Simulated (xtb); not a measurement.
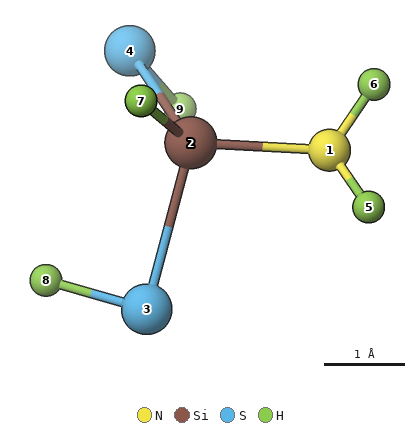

Fig. 1: The structure as given in the input (ball-and-stick view, seen at a tilt; atoms are numbered from 1 in the order of the input). Bond lengths as drawn: H–N 0.98 to 1.01 Å, H–S 1.36 to 1.40 Å, H–Si 1.37 Å, N–Si 1.75 Å and S–Si 2.14 to 2.18 Å.

# Geometry relaxation, with input and output: SiNH₅S₂ (part 1 of 4)

SiNH₅S₂, SMILES N[SiH](S)S, computed with GFN1-xTB (xtb 6.7.1 later snapshot).

## The input (mol.coord)
```
$coord
     -0.563856481066      1.747580925531     -2.240648265969  n
      0.898451388692      0.005706972896      0.172815454097  si
     -0.220398757915     -3.846310759541     -0.772217683567  s
     -0.300693220950      1.125879927791      3.876357404922  s
     -0.737484517396      1.126087797664     -3.968235889102  h
     -0.599723482911      3.649117838436     -2.190721701756  h
      3.487565152042      0.047658892863      0.336749195408  h
      0.557336925936     -4.624934614670      1.548347100212  h
     -2.875520654798      0.767474470994      3.428605696954  h
$end
```

Run on 1 thread of Arm Neoverse V1, 24 GiB of memory available, shared host.

Command:
```bash
xtb mol.coord --gfn1 --opt vtight -u 0 | tee mol.out
```

## Log
```
* xtb version 6.7.1
   ID    Z sym.   atoms
    1    7 n      1
    2   14 si     2
    3   16 s      3, 4
    4    1 h      5-9

           -------------------------------------------------
          |                Calculation Setup                |
           -------------------------------------------------

          program call               : xtb mol.coord --gfn1 --opt vtight -u 0
          coordinate file            : mol.coord
          omp threads                :                     1

########################################################################
[WARNING] Please study the warnings concerning your input carefully
-1- prog_main_parseArguments: The use of '--gfn1' is discouraged, please use '--gfn 1' next time
########################################################################

           -------------------------------------------------
          |                 G F N 1 - x T B                 |
           -------------------------------------------------

      * Hamiltonian:
        H0-scaling (s, p, d)           1.850000    2.250000    2.000000
        zeta-weighting                 0.000000
      * Dispersion:
        s8                             2.400000
        a1                             0.630000
        a2                             5.000000
        s9                             0.000000
      * Repulsion:
        kExp                           1.500000
        rExp                           1.000000
      * Coulomb:
        alpha                          2.000000
        third order                    atomic
        anisotropic                    false
      * Halogen bond correction:
        rad-scale                      1.300000
        damping                        0.440000

          ...................................................
          :                      SETUP                      :
          :.................................................:
          :  # basis functions                  44          :
          :  # atomic orbitals                  41          :
          :  # shells                           21          :
          :  # electrons                        26          :
          :  # halogen bonds                     0          :
          :  max. iterations                   250          :
          :  Hamiltonian                  GFN1-xTB          :
          :  restarted?                      false          :
          :  GBSA solvation                  false          :
          :  PC potential                    false          :
          :  electronic temp.          300.0000000     K    :
          :  accuracy                    1.0000000          :
          :  -> integral cutoff          0.2500000E+02      :
          :  -> integral neglect         0.1000000E-07      :
          :  -> SCF convergence          0.1000000E-05 Eh   :
          :  -> wf. convergence          0.2000000E-04 e    :
          :  Broyden damping             0.4000000          :
          :  net charge                          0          :
          :  unpaired electrons                  0          :
          ...................................................

 iter      E             dE          RMSdq      gap      omega  full diag
   1    -15.3630143 -0.153630E+02  0.577E+00    6.27       0.0  T
   2    -15.3744970 -0.114827E-01  0.346E+00    6.60       1.0  T
   3    -15.3670765  0.742054E-02  0.100E+00    6.26       1.0  T
   4    -15.3766203 -0.954377E-02  0.161E-01    6.54       1.0  T
   5    -15.3768292 -0.208896E-03  0.401E-02    6.51       1.0  T
   6    -15.3768345 -0.533581E-05  0.907E-03    6.51       3.7  T
   7    -15.3768347 -0.211465E-06  0.140E-03    6.51      23.8  T
   8    -15.3768347 -0.136587E-07  0.126E-04    6.51     264.1  T
   9    -15.3768347 -0.124070E-09  0.350E-05    6.51     951.7  T

   *** convergence criteria satisfied after 9 iterations ***

         #    Occupation            Energy/Eh            Energy/eV
      -------------------------------------------------------------
         1        2.0000           -0.8350489             -22.7228
       ...           ...                  ...                  ...
         7        2.0000           -0.5051444             -13.7457
         8        2.0000           -0.4734636             -12.8836
         9        2.0000           -0.4418555             -12.0235
        10        2.0000           -0.4272537             -11.6262
        11        2.0000           -0.4114539             -11.1962
        12        2.0000           -0.4021499             -10.9431
        13        2.0000           -0.3934972             -10.7076 (HOMO)
        14                         -0.1542286              -4.1968 (LUMO)
        15                         -0.1476318              -4.0173
        16                         -0.1396864              -3.8011
        17                         -0.1248052              -3.3961
        18                         -0.1184281              -3.2226
       ...                                ...                  ...
        41                          1.7344936              47.1980
      -------------------------------------------------------------
                  HL-Gap            0.2392686 Eh            6.5108 eV
             Fermi-level           -0.2738629 Eh           -7.4522 eV

 SCC (total)                   0 d,  0 h,  0 min,  0.009 sec
 SCC setup                      ...        0 min,  0.000 sec (  0.945%)
 Dispersion                     ...        0 min,  0.000 sec (  0.395%)
 classical contributions        ...        0 min,  0.000 sec (  0.092%)
 integral evaluation            ...        0 min,  0.002 sec ( 24.150%)
 iterations                     ...        0 min,  0.003 sec ( 34.192%)
 molecular gradient             ...        0 min,  0.003 sec ( 38.955%)
 printout                       ...        0 min,  0.000 sec (  1.127%)

         :::::::::::::::::::::::::::::::::::::::::::::::::::::
         ::                     SUMMARY                     ::
         :::::::::::::::::::::::::::::::::::::::::::::::::::::
         :: total energy             -15.274433756102 Eh    ::
         :: gradient norm              0.097944575609 Eh/a0 ::
         :: HOMO-LUMO gap              6.510830379556 eV    ::
         ::.................................................::
         :: SCC energy               -15.376834714463 Eh    ::
         :: -> electrostatic           0.029419285082 Eh    ::
         :: repulsion energy           0.106277010910 Eh    ::
         :: dispersion energy         -0.003876052548 Eh    ::
         :: halogen bond corr.         0.000000000000 Eh    ::
         :: add. restraining           0.000000000000 Eh    ::
         :: total charge              -0.000000000000 e     ::
         :::::::::::::::::::::::::::::::::::::::::::::::::::::

      -----------------------------------------------------------
     |                   =====================                   |
     |                        A N C O P T                        |
     |                   =====================                   |
     |               Approximate Normal Coordinate               |
     |                Rational Function Optimizer                |
      -----------------------------------------------------------

          ...................................................
          :                      SETUP                      :
          :.................................................:
          :   optimization level         verytight          :
          :   max. optcycles                   200          :
          :   ANC micro-cycles                  20          :
          :   degrees of freedom                21          :
          :.................................................:
          :   RF solver                   davidson          :
          :   write xtbopt.log                true          :
          :   linear?                        false          :
          :   energy convergence         0.1000000E-06 Eh   :
          :   grad. convergence          0.2000000E-03 Eh/α :
          :   maximum RF displ.          1.0000000          :
          :   Hlow (freq-cutoff)         0.1000000E-01      :
          :   Hmax (freq-cutoff)         5.0000000          :
          :   S6 in model hess.         20.0000000          :
          ...................................................

generating ANC from exact Hessian ...
Using Lindh-Hessian (1995)
 Shifting diagonal of input Hessian by    9.4420592118627678E-003
 Lowest  eigenvalues of input Hessian
    0.000000    0.000000    0.000000    0.000000    0.000000    0.000000
    0.010000    0.010593    0.011101    0.011548    0.012967    0.014266
    0.015996    0.017854    0.029034    0.035767    0.089834    0.119404
 Highest eigenvalues
    0.520988    0.653776    0.751469    0.789244    1.443829    1.585878

........................................................................
.............................. CYCLE    1 ..............................
........................................................................

 iter      E             dE          RMSdq      gap      omega  full diag
   1    -15.3768347 -0.153768E+02  0.155E-05    6.51       0.0  T
   2    -15.3768347 -0.820677E-12  0.677E-06    6.51    4924.7  T
   3    -15.3768347 -0.248690E-12  0.482E-06    6.51    6914.5  T
     SCC iter.                  ...        0 min,  0.001 sec
     gradient                   ...        0 min,  0.003 sec
 * total energy  :   -15.2744338 Eh     change       -0.3327116E-11 Eh
   gradient norm :     0.0979447 Eh/α   predicted     0.0000000E+00 (-100.00%)
   displ. norm   :     0.2809049 α      lambda       -0.1698642E-01
   maximum displ.:     0.1555106 α      in ANC's #13, #3, #12, ...

........................................................................
.............................. CYCLE    2 ..............................
........................................................................

 iter      E             dE          RMSdq      gap      omega  full diag
   1    -15.3931896 -0.153932E+02  0.322E-01    6.83       0.0  T
   2    -15.3938190 -0.629436E-03  0.155E-01    6.86       1.0  T
   3    -15.3939161 -0.970548E-04  0.855E-02    6.85       1.0  T
   4    -15.3939294 -0.133491E-04  0.227E-02    6.85       1.5  T
   5    -15.3939301 -0.704340E-06  0.621E-03    6.85       5.4  T
   6    -15.3939302 -0.119838E-06  0.113E-03    6.85      29.6  T
   7    -15.3939302 -0.143184E-08  0.253E-04    6.85     131.8  T
   8    -15.3939302 -0.111493E-09  0.208E-05    6.85    1605.3  T
   9    -15.3939302 -0.769163E-12  0.403E-06    6.85    8274.2  T
     SCC iter.                  ...        0 min,  0.002 sec
     gradient                   ...        0 min,  0.003 sec
 * total energy  :   -15.2829040 Eh     change       -0.8470234E-02 Eh
   gradient norm :     0.0404834 Eh/α   predicted    -0.9163385E-02 (   8.18%)
   displ. norm   :     0.2759256 α      lambda       -0.5644439E-02
   maximum displ.:     0.1451478 α      in ANC's #3, #11, #9, ...

........................................................................
.............................. CYCLE    3 ..............................
........................................................................

 iter      E             dE          RMSdq      gap      omega  full diag
   1    -15.3894113 -0.153894E+02  0.118E-01    6.67       0.0  T
   2    -15.3894447 -0.334071E-04  0.515E-02    6.69       1.0  T
   3    -15.3894457 -0.101728E-05  0.266E-02    6.69       1.3  T
   4    -15.3894464 -0.666716E-06  0.904E-03    6.69       3.7  T
   5    -15.3894470 -0.593395E-06  0.211E-03    6.69      15.8  T
   6    -15.3894470 -0.462162E-08  0.449E-04    6.69      74.3  T
   7    -15.3894470 -0.112214E-09  0.145E-04    6.69     229.3  T
   8    -15.3894470 -0.451443E-10  0.116E-05    6.69    2863.6  T
     SCC iter.                  ...        0 min,  0.002 sec
     gradient                   ...        0 min,  0.003 sec
 * total energy  :   -15.2851395 Eh     change       -0.2235465E-02 Eh
   gradient norm :     0.0127215 Eh/α   predicted    -0.3037091E-02 (  35.86%)
   displ. norm   :     0.2420781 α      lambda       -0.1288704E-02
   maximum displ.:     0.1553459 α      in ANC's #3, #6, #5, ...

........................................................................
.............................. CYCLE    4 ..............................
........................................................................

 iter      E             dE          RMSdq      gap      omega  full diag
   1    -15.3901238 -0.153901E+02  0.617E-02    6.78       0.0  T
   2    -15.3901593 -0.355405E-04  0.276E-02    6.79       1.2  T
   3    -15.3901674 -0.802002E-05  0.108E-02    6.79       3.1  T
   4    -15.3901677 -0.347562E-06  0.342E-03    6.79       9.7  T
   5    -15.3901677 -0.461911E-09  0.113E-03    6.79      29.5  T
   6    -15.3901677 -0.248140E-08  0.135E-04    6.79     246.6  T
   7    -15.3901677 -0.451958E-10  0.291E-05    6.79    1144.6  T
     SCC iter.                  ...        0 min,  0.002 sec
     gradient                   ...        0 min,  0.003 sec
 * total energy  :   -15.2853977 Eh     change       -0.2582399E-03 Eh
   gradient norm :     0.0122881 Eh/α   predicted    -0.6821131E-03 ( 164.14%)
   displ. norm   :     0.1609173 α      lambda       -0.9026580E-03
   maximum displ.:     0.1282910 α      in ANC's #4, #5, #8, ...

........................................................................
.............................. CYCLE    5 ..............................
........................................................................

 iter      E             dE          RMSdq      gap      omega  full diag
   1    -15.3938162 -0.153938E+02  0.682E-02    6.80       0.0  T
   2    -15.3938461 -0.299334E-04  0.295E-02    6.80       1.1  T
   3    -15.3938537 -0.756469E-05  0.153E-02    6.79       2.2  T
   4    -15.3938542 -0.507745E-06  0.372E-03    6.79       9.0  T
   5    -15.3938542 -0.217048E-08  0.983E-04    6.79      33.9  T
   6    -15.3938542 -0.165150E-08  0.126E-04    6.79     265.6  T
   7    -15.3938542 -0.255795E-10  0.413E-05    6.79     807.2  T
     SCC iter.                  ...        0 min,  0.002 sec
     gradient                   ...        0 min,  0.003 sec
 * total energy  :   -15.2858248 Eh     change       -0.4270986E-03 Eh
   gradient norm :     0.0060020 Eh/α   predicted    -0.4630141E-03 (   8.41%)
   displ. norm   :     0.0810850 α      lambda       -0.1812363E-03
   maximum displ.:     0.0450291 α      in ANC's #3, #7, #9, ...

........................................................................
.............................. CYCLE    6 ..............................
........................................................................
```

Timing: the xtb run behind this (9 atoms in its input) needed 0.16 s of wall time on one thread of Arm Neoverse V1. The machine was shared with other jobs, which can slow a run.
